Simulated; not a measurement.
# How bonds meet in amorphous 69CaO–31Al₂O₃ (mol %)

Amorphous 69CaO–31Al₂O₃ (mol %) at 3.23 g/cm³. The cell comes from a melt at 4000 K, run with the pair potential of Pedone and co-workers (2006) and cooled to 300 K at 30 K/ps, and the energy was minimised.

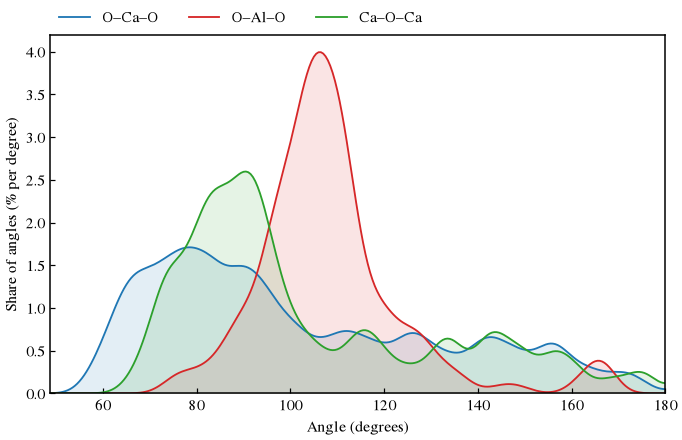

The O–Ca–O angles average 101.5° with a standard deviation of 30.6°; 18 of the 33 Ca atoms have six neighbours, 7 seven, 6 eight and 2 five, counted to 3.0 Å. The O–Al–O angles average 108.5° with a standard deviation of 16.0°; 26 of the 30 Al atoms have four neighbours, 3 five and 1 six, counted to 2.3 Å. The Ca–O–Ca angles average 103.6° with a standard deviation of 27.5°. The curves are smoothed by 3°.

Values given without a source come from calculations.

The run (SCF, PBEsol, Ca11Al10O26, 141 atoms, k-mesh 1×1×1, cutoff 420 eV) took 28 s on 4 threads of Arm Neoverse V1, shared host.
